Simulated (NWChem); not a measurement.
# Single-point calculation of SiH2O2 (charge +1)

- system: SiH2O2, charge +1, multiplicity 2
- method: B3LYP/6-31G*, UKS (NWChem 7.3.0)

The geometry is that of the parent species in another charge or spin state. The geometry comes from this level: PBE0-D4/def2-TZVP.

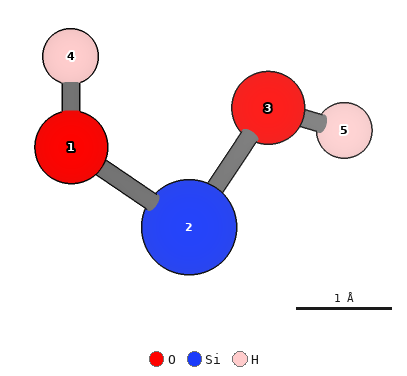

Figure 1. The structure (ball-and-stick view, seen at a tilt; atoms are numbered from 1 in the order of the input). Bond lengths as drawn: H–O 0.96 Å and O–Si 1.64 to 1.66 Å.

## Input file
```
start h2o2si
title "H2O2Si"
memory total 2200 mb
charge 1
geometry noautosym nocenter noautoz
  O    -1.443200   -0.105600   -0.275000
  Si   -0.212000   -0.791300    0.567700
  O     1.036000    0.187500    0.068600
  H    -1.231900    0.648900   -0.836100
  H     1.901100   -0.013100    0.433400
end
basis
  O library 6-31G*
  Si library 6-31G*
  H library 6-31G*
end
dft
  xc b3lyp
  mult 2
  grid xfine
  convergence energy 1e-08
  iterations 100
  mulliken
  print low
end
task dft
```

Hardware: 1 thread of Intel Xeon (Granite Rapids), 16 GiB of memory available, shared host.

Launch command:
```bash
nwchem h2o2si.nw > h2o2si.out
```

## Log
```
Northwest Computational Chemistry Package (NWChem) 7.3.0
             --------------------------------------------------------

           Job information
           ---------------

    nwchem branch   = 7.3.0
    use scalapack   = T
    input           = h2o2si.nw
    prefix          = h2o2si.
    data base       = ./h2o2si.db
    status          = startup
    nproc           =        1

           Memory information
           ------------------

    heap     =     72089600 doubles =      550.0 Mbytes
    stack    =     72089597 doubles =      550.0 Mbytes
    global   =    144179200 doubles =     1100.0 Mbytes (distinct from heap & stack)
    total    =    288358397 doubles =     2200.0 Mbytes
    verify   = yes
    hardfail = no

           Directory information
           ---------------------

  0 permanent = .
  0 scratch   = .

                                NWChem Input Module
                                -------------------

                                      H2O2Si
                                      ------

 Scaling coordinates for geometry "geometry" by  1.889725989
 (inverse scale =  0.529177249)

                             Geometry "geometry" -> ""
                             -------------------------

 Output coordinates in angstroms (scale by  1.889725989 to convert to a.u.)

  No.       Tag          Charge          X              Y              Z
 ---- ---------------- ---------- -------------- -------------- --------------
    1 O                    8.0000    -1.44320000    -0.10560000    -0.27500000
    2 Si                  14.0000    -0.21200000    -0.79130000     0.56770000
    3 O                    8.0000     1.03600000     0.18750000     0.06860000
    4 H                    1.0000    -1.23190000     0.64890000    -0.83610000
    5 H                    1.0000     1.90110000    -0.01310000     0.43340000

      Atomic Mass
      -----------

      O                 15.994910
      Si                27.976930
      H                  1.007825

 Effective nuclear repulsion energy (a.u.)     103.6462611347

            Nuclear Dipole moment (a.u.)
            ----------------------------
        X                 Y               Z
 ---------------- ---------------- ----------------
   -10.5000734829   -18.4951261954    11.1378560041

            XYZ format geometry
            -------------------
     5
 geometry
 O                    -1.44320000    -0.10560000    -0.27500000
 Si                   -0.21200000    -0.79130000     0.56770000
 O                     1.03600000     0.18750000     0.06860000
 H                    -1.23190000     0.64890000    -0.83610000
 H                     1.90110000    -0.01310000     0.43340000

 ==============================================================================
                                internuclear distances
 ------------------------------------------------------------------------------
       center one      |      center two      | atomic units |  angstroms
 ------------------------------------------------------------------------------
    2 Si               |   1 O                |     3.10294  |     1.64201
    3 O                |   2 Si               |     3.14209  |     1.66272
    4 H                |   1 O                |     1.82116  |     0.96372
    5 H                |   3 O                |     1.81425  |     0.96006
 ------------------------------------------------------------------------------
                         number of included internuclear distances:          4
 ==============================================================================

 ==============================================================================
                                 internuclear angles
 ------------------------------------------------------------------------------
        center 1       |       center 2       |       center 3       |  degrees
 ------------------------------------------------------------------------------
    2 Si               |   1 O                |   4 H                |   117.47
    1 O                |   2 Si               |   3 O                |    99.38
    2 Si               |   3 O                |   5 H                |   116.06
 ------------------------------------------------------------------------------
                            number of included internuclear angles:          3
 ==============================================================================

                      Basis "ao basis" -> "" (cartesian)
                      -----
  [basis functions not shown]

 Summary of "ao basis" -> "" (cartesian)
 ------------------------------------------------------------------------------
       Tag                 Description            Shells   Functions and Types
 ---------------- ------------------------------  ------  ---------------------
 O                           6-31G*                  6       15   3s2p1d
 Si                          6-31G*                  8       19   4s3p1d
 H                           6-31G*                  2        2   2s

                                 NWChem DFT Module
                                 -----------------

                                      H2O2Si

  Caching 1-el integrals
   Time after variat. SCF:      0.1

     ---------------------------------------------
      Total Density - Mulliken Population Analysis
     ---------------------------------------------

    Atom       Charge   Shell Charges
 -----------   ------   -------------------------------------------------------
    1 O    8     9.01   2.00  1.00  3.39  0.79  1.78  0.05
    2 Si  14    12.27   2.00  2.01  6.00  1.16  0.73  0.26  0.04  0.07
    3 O    8     9.00   2.00  1.01  3.36  0.80  1.79  0.05
    4 H    1     0.36   0.31  0.05
    5 H    1     0.36   0.31  0.05

     --------------------------------------------
      Spin Density - Mulliken Population Analysis
     --------------------------------------------

    Atom       Charge   Shell Charges
 -----------   ------   -------------------------------------------------------
    1 O    8     0.07   0.00  0.01  0.06 -0.01  0.01  0.00
    2 Si  14     0.80   0.00 -0.00  0.00  0.44  0.17  0.21  0.01 -0.04
    3 O    8     0.12   0.00  0.01  0.10 -0.01  0.02 -0.00
    4 H    1     0.01   0.01  0.00
    5 H    1     0.00   0.00  0.00
   Time prior to 1st pass:      0.1

           Memory utilization after 1st SCF pass:
           Heap Space remaining (MW):       35.15            35152736
          Stack Space remaining (MW):       72.09            72088980

   convergence    iter        energy       DeltaE   RMS-Dens  Diis-err    time
 ---------------- ----- ----------------- --------- --------- ---------  ------
 d= 0,ls=0.0,diis     1   -440.5864103791 -5.44D+02  2.26D-02  7.01D-01     1.4
                                                     2.73D-02  6.96D-01
 d= 0,ls=0.0,diis     2   -439.4722841657  1.11D+00  1.69D-02  3.08D+00     2.6
                                                     2.54D-02  2.54D+00
 d= 0,ls=0.0,diis     3   -440.8082449185 -1.34D+00  4.90D-03  5.89D-02     3.7
                                                     4.47D-03  5.43D-02
 d= 0,ls=0.0,diis     4   -440.8367592285 -2.85D-02  1.41D-03  8.16D-03     4.8
                                                     1.73D-03  8.65D-03
 d= 0,ls=0.0,diis     5   -440.8377087968 -9.50D-04  8.27D-04  6.82D-03     6.3
                                                     8.31D-04  6.10D-03
  Resetting Diis
 d= 0,ls=0.0,diis     6   -440.8403243844 -2.62D-03  9.70D-05  5.28D-05     7.6
                                                     1.91D-04  7.74D-05
 d= 0,ls=0.0,diis     7   -440.8403675176 -4.31D-05  1.05D-04  1.02D-05     8.9
                                                     6.51D-05  4.96D-06
 d= 0,ls=0.0,diis     8   -440.8403680760 -5.58D-07  3.83D-05  1.30D-05    10.2
                                                     6.61D-05  1.78D-05
 d= 0,ls=0.0,diis     9   -440.8403750043 -6.93D-06  2.31D-05  2.21D-06    11.5
                                                     1.89D-05  9.21D-07
 d= 0,ls=0.0,diis    10   -440.8403759245 -9.20D-07  1.19D-05  3.26D-07    12.7
                                                     1.59D-05  3.66D-07
 d= 0,ls=0.0,diis    11   -440.8403761477 -2.23D-07  8.04D-06  2.42D-07    14.0
                                                     4.73D-06  1.38D-07
 d= 0,ls=0.0,diis    12   -440.8403762437 -9.60D-08  1.75D-06  2.90D-09    15.3
                                                     1.68D-06  1.34D-09
 d= 0,ls=0.0,diis    13   -440.8403762466 -2.96D-09  3.44D-07  1.13D-10    16.6
                                                     4.19D-07  1.24D-10

         Total DFT energy =     -440.840376246619
      One electron energy =     -806.803957040369
           Coulomb energy =      300.895102677898
    Exchange-Corr. energy =      -38.577783018875
 Nuclear repulsion energy =      103.646261134727

 Numeric. integr. density =       30.999999996502

     Total iterative time =     16.5s

     ---------------------------------------------
      Total Density - Mulliken Population Analysis
     ---------------------------------------------

    Atom       Charge   Shell Charges
 -----------   ------   -------------------------------------------------------
    1 O    8     8.58   1.99  0.92  2.93  0.88  1.81  0.05
    2 Si  14    12.84   2.00  1.99  5.96  1.18  1.24  0.20  0.14  0.13
    3 O    8     8.56   1.99  0.93  2.90  0.90  1.79  0.05
    4 H    1     0.51   0.44  0.07
    5 H    1     0.51   0.45  0.06

     --------------------------------------------
      Spin Density - Mulliken Population Analysis
     --------------------------------------------

    Atom       Charge   Shell Charges
 -----------   ------   -------------------------------------------------------
    1 O    8     0.04   0.00  0.01  0.04 -0.00 -0.00  0.00
    2 Si  14     0.74   0.00  0.00  0.00  0.24  0.31  0.15  0.03  0.01
    3 O    8     0.21  -0.00  0.00  0.17 -0.00  0.04 -0.00
    4 H    1     0.01   0.01  0.01
    5 H    1    -0.01  -0.00 -0.00

     -------------------------------------------
      Total Density - Lowdin Population Analysis
     -------------------------------------------

    Atom       Charge   Shell Charges
 -----------   ------   -------------------------------------------------------
    1 O    8     8.48   1.98  0.72  2.79  0.46  2.00  0.55
    2 Si  14    12.90   2.00  1.97  5.87  0.45  1.14  0.30  0.41  0.76
    3 O    8     8.45   1.98  0.74  2.75  0.46  1.97  0.55
    4 H    1     0.58   0.40  0.18
    5 H    1     0.59   0.41  0.18

     ------------------------------------------
      Spin Density - Lowdin Population Analysis
     ------------------------------------------

    Atom       Charge   Shell Charges
 -----------   ------   -------------------------------------------------------
    1 O    8     0.05   0.00  0.01  0.04 -0.00  0.00  0.00
    2 Si  14     0.72   0.00  0.01  0.01  0.11  0.27  0.13  0.06  0.13
    3 O    8     0.21   0.00  0.00  0.17 -0.00  0.04 -0.00
    4 H    1     0.02   0.01  0.01
    5 H    1    -0.00  -0.00 -0.00

     --------------------------
     Expectation value of S2:
     --------------------------
      <S2> =      0.7537 (Exact =     0.7500)

 Task  times  cpu:       16.6s     wall:       16.6s
 Total times  cpu:       16.6s     wall:       16.6s
```

## Summary

```csv
quantity,value
outcome,converged
total energy,−440.840376 hartree
⟨S²⟩,0.754
SCF solution under orbital rotations,stable
wall time,17 s
peak memory,0.12 GiB
```
